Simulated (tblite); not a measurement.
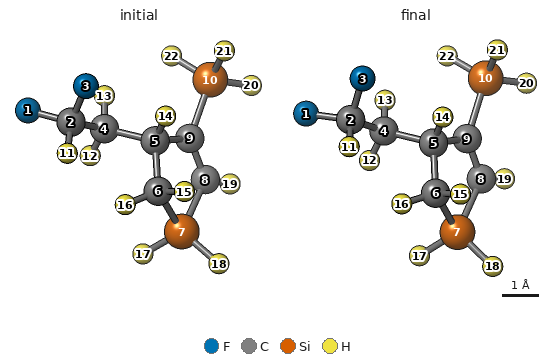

The structure of C6H12F2Si2 before (left) and after (right) a relaxation, at one scale.

A ball-and-stick model, seen at a tilt.

All numbers below come from GFN2-xTB geometry optimisation, gas phase (tblite 0.8.0). 

Question: Describe what moved and what it gained.

Answer: The energy falls by 3.91 kcal/mol in 73 geometry steps. The largest move after the best rigid fit is that of F3, 0.32 Å. By element the largest moves are F 0.32 Å, H 0.26 Å, C 0.11 Å, Si 0.08 Å. Near-neighbour distances that change, for instance: Si10–H20 1.490 → 1.463 Å, C5–C9 1.540 → 1.513 Å, C9–Si10 1.864 → 1.888 Å, Si7–C8 1.852 → 1.876 Å. Bond angles that change, for instance: Si7–C8–H19 120.3° → 126.1°, C9–C8–H19 126.7° → 121.0°, H17–Si7–H18 115.7° → 110.2°.

Run time: the GFN2-xTB geometry optimisation behind this (22 atoms in its input) took 2.8 s of wall time on one thread of Intel Xeon at 2.5 GHz, with a peak memory of 0.18 GiB. The host was shared with other jobs.
